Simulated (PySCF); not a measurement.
Run report: C6H7ClN2, NMR shielding calculation

- system: C6H7ClN2, SMILES Clc1ccnn1C1CC1
- method: GIAO PBE0/pcSseg-1 NMR shielding, non-relativistic, gas phase (PySCF 2.14.0)

The geometry comes from this level: GFN2-xTB. Figures and captions count atoms from 1; the log counts them from 0 in places.

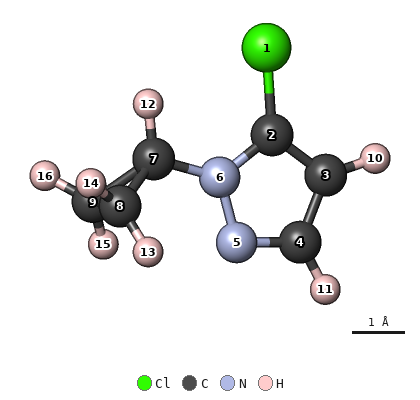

**Figure 1.** The input geometry (ball-and-stick view, seen at a tilt; atoms are numbered from 1 in the order of the input).

### Summary

- outcome: converged
- total energy: −801.887870 hartree
- HOMO: −7.06 eV
- LUMO: 0.22 eV
- dipole moment: 0.94 D
- isotropic shielding, Cl: 790.9 ppm
- isotropic shielding, C: 45.5 to 176.7 ppm
- isotropic shielding, N: −59.6 to 29.7 ppm
- isotropic shielding, H: 24.2 to 30.8 ppm
- hardware: 1 CPU thread, shared host
- wall time: 27 s
- peak memory: 0.85 GiB

### Input file
```
{"job": {"kind": "nmr", "xc": "PBE0", "basis": "pcSseg-1"}, "charge": 0, "multiplicity": 1}
Cl     1.230456     2.716895     0.379948
C      1.422244     1.037659     0.136654
C      2.571445     0.284537     0.018944
C      2.097692    -1.018711    -0.166193
N      0.779279    -1.052499    -0.161112
N      0.368203     0.198478     0.023172
C     -1.014655     0.522728     0.079336
C     -1.952362    -0.466105     0.706752
C     -1.965395    -0.260743    -0.776233
H      3.582962     0.628392     0.060678
H      2.660507    -1.920159    -0.300855
H     -1.175153     1.582080     0.227604
H     -1.513284    -1.379696     1.074316
H     -2.770929    -0.086855     1.298164
H     -1.534690    -1.039480    -1.385291
H     -2.793917     0.262423    -1.227292
```

The first line tells a small driver script what to run in PySCF; the rest is the geometry in Å.

Launch command:
```bash
OMP_NUM_THREADS=1 python <driver script> task.json out
```

### Output
```
coarse grid: 14608 points
cycle   1  E = -801.7743871800  dE =  1.903e+00  |g| = 5.131e-01  |ddm| = 3.873e+00
cycle   2  E = -801.6715085868  dE =  1.029e-01  |g| = 8.610e-01  |ddm| = 1.148e+00
cycle   3  E = -801.8353854849  dE = -1.639e-01  |g| = 1.058e-01  |ddm| = 7.841e-01
cycle   4  E = -801.8376817899  dE = -2.296e-03  |g| = 4.414e-02  |ddm| = 1.356e-01
cycle   5  E = -801.8381347357  dE = -4.529e-04  |g| = 8.521e-03  |ddm| = 4.606e-02
cycle   6  E = -801.8381502222  dE = -1.549e-05  |g| = 2.680e-03  |ddm| = 1.033e-02
cycle   7  E = -801.8381516252  dE = -1.403e-06  |g| = 8.095e-04  |ddm| = 2.628e-03
final grid: 138584 points
cycle   8  E = -801.8878542978  dE = -4.869e-05  |g| = 8.027e-03  |ddm| = 4.033e-02
cycle   9  E = -801.8878477364  dE =  6.561e-06  |g| = 9.500e-03  |ddm| = 1.735e-02
cycle  10  E = -801.8878693459  dE = -2.161e-05  |g| = 2.079e-03  |ddm| = 1.035e-02
cycle  11  E = -801.8878702591  dE = -9.132e-07  |g| = 5.639e-04  |ddm| = 2.100e-03
cycle  12  E = -801.8878703261  dE = -6.701e-08  |g| = 8.688e-05  |ddm| = 4.963e-04
cycle  13  E = -801.8878703275  dE = -1.404e-09  |g| = 3.703e-05  |ddm| = 1.167e-04
cycle  14  E = -801.8878703278  dE = -2.776e-10  |g| = 1.305e-05  |ddm| = 3.970e-05
```

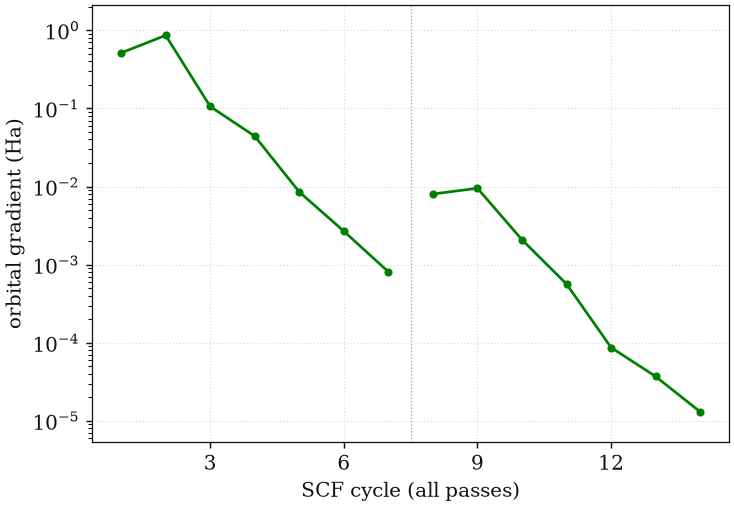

**Figure 2.** Convergence of the self-consistent field: orbital gradient against the SCF cycle. The dotted line marks the change from a coarse to the final integration grid. The first 7 cycles use a coarse grid, the final grid takes over at cycle 8, and the field converges after 14 cycles in all.

```
converged SCF energy = -801.8878703278

GIAO shielding tensors (ppm)
atom      isotropic    diamagn.    paramagn.     s11        s22        s33       span
  0 Cl     790.889    1146.531    -355.642    568.186    813.312    991.169    422.983
  1 C       50.760     250.297    -199.537    -25.932     80.819     97.394    123.325
  2 C       76.852     260.947    -184.095      8.887     71.437    150.232    141.345
  3 C       45.520     250.590    -205.070    -43.518     41.348    138.731    182.249
  4 N      -59.607     321.719    -381.326   -289.851    -75.393    186.422    476.273
  5 N       29.665     329.821    -300.155    -74.042     40.927    122.111    196.154
  6 C      156.386     243.101     -86.715    116.216    140.310    212.631     96.415
  7 C      176.602     252.150     -75.548    144.211    175.650    209.946     65.735
  8 C      176.655     252.150     -75.495    144.443    175.688    209.836     65.393
  9 H       25.486      32.156      -6.669     22.335     25.406     28.719      6.385
 10 H       24.212      30.460      -6.248     21.414     25.203     26.018      4.604
 11 H       27.945      30.714      -2.770     19.054     30.108     34.672     15.618
 12 H       30.290      30.634      -0.344     23.914     28.759     38.196     14.282
 13 H       30.814      29.780       1.034     24.911     26.542     40.988     16.077
 14 H       30.257      30.616      -0.359     23.860     28.728     38.182     14.322
 15 H       30.809      29.768       1.041     24.901     26.539     40.986     16.085
```

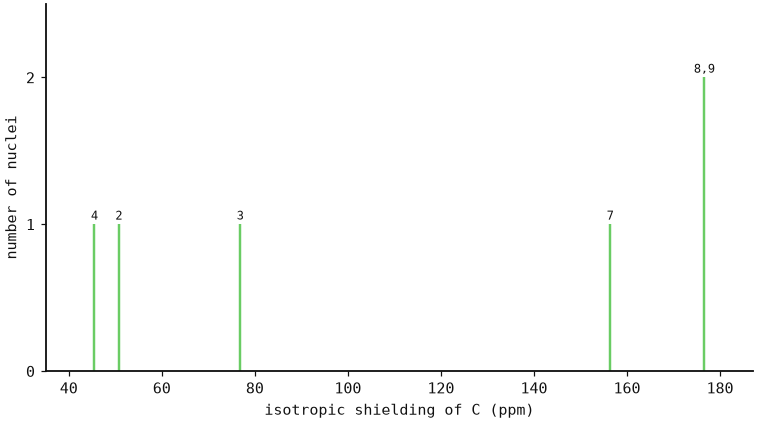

**Figure 3.** Isotropic shieldings of the carbon nuclei in this fixed geometry, labelled by atom number; shielding grows to the right, so chemical shift grows to the left. The least shielded is C4 (45.5 ppm), the most shielded C9 (176.7 ppm).

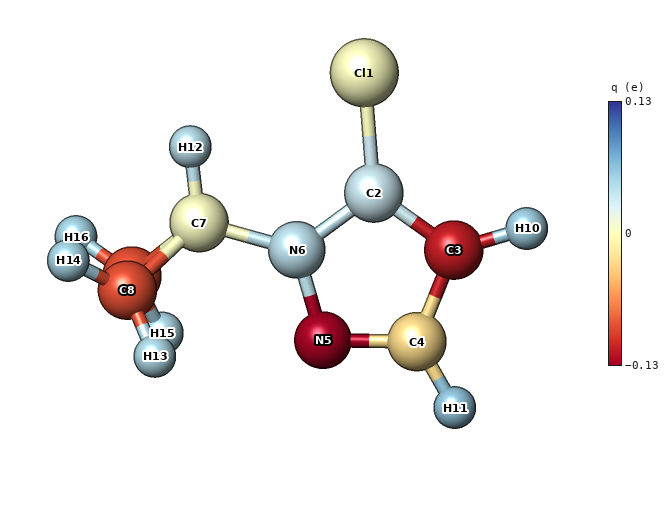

**Figure 4.** Hirshfeld charges, as the colour of each atom (ball-and-stick view, seen at a tilt; atoms are numbered from 1 in the order of the input). By element: Cl 0.00, C −0.11 to +0.03, N −0.13 to +0.04 and H +0.04 to +0.06 e.

Hardware: one thread of Arm Neoverse V2. The machine was shared with other jobs.
